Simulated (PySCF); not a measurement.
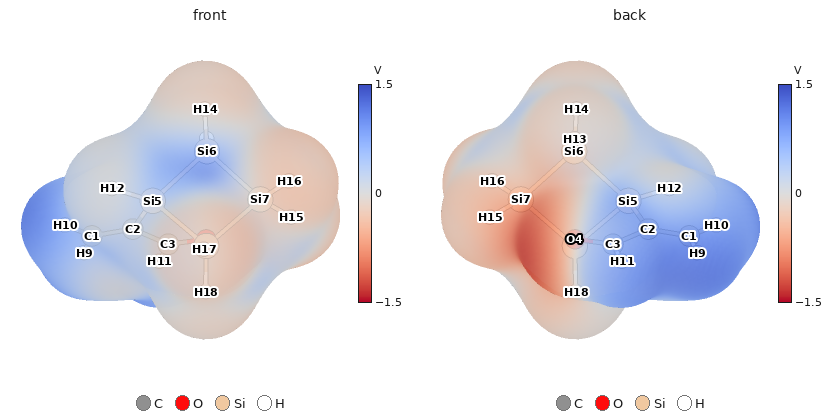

Figure. C₃H₁₀OSi₄ (SMILES C=C(C=O)[SiH]1[SiH2][SiH2][SiH2]1). The electrostatic potential painted on the density surface at 0.001 e/bohr³, seen from the front and from behind; the colour scale runs from red (negative) to blue (positive).

Geometry: GFN2-xTB.

Method: PBE0/pcSseg-1, SCF density, gas phase, non-relativistic in PySCF.

The calculation's input:

```
{"job": {"kind": "nmr", "xc": "PBE0", "basis": "pcSseg-1"}, "charge": 0, "multiplicity": 1}
C     -3.016790     0.270733    -0.441586
C     -1.735588    -0.001747    -0.167927
C     -1.389259    -1.242348     0.491021
O     -0.249626    -1.556843     0.773954
Si    -0.205646     1.051150    -0.528750
Si     1.401905    -0.373853    -1.524363
Si     2.566023    -0.453737     0.523808
Si     1.075638     1.113853     1.461386
H     -3.819656    -0.408227    -0.188722
H     -3.302331     1.186265    -0.931991
H     -2.228990    -1.921438     0.737609
H     -0.791286     2.237434    -1.185137
H      0.884885    -1.614171    -2.118060
H      2.128922     0.236072    -2.653124
H      2.703686    -1.752356     1.185364
H      3.966127     0.011086     0.445042
H      1.645633     2.438233     1.769309
H      0.357593     0.786211     2.700521
```

Command:

```sh
OMP_NUM_THREADS=1 python probes_run.py task.json out
```

**Describe the electrostatic potential map.**

The most negative region (about −1.2 V) lies over O4, the most positive (about +1.2 V) over H9 and H11. O4 is a likely acceptor of a hydrogen bond.

Run time: the PBE0/pcSseg-1 NMR shielding run behind this (18 atoms in its input) needed 2.4 min (wall time) on one thread of Intel Xeon at 2.7 GHz, with a peak memory of 1 GiB. The host was shared, so the time is rough.
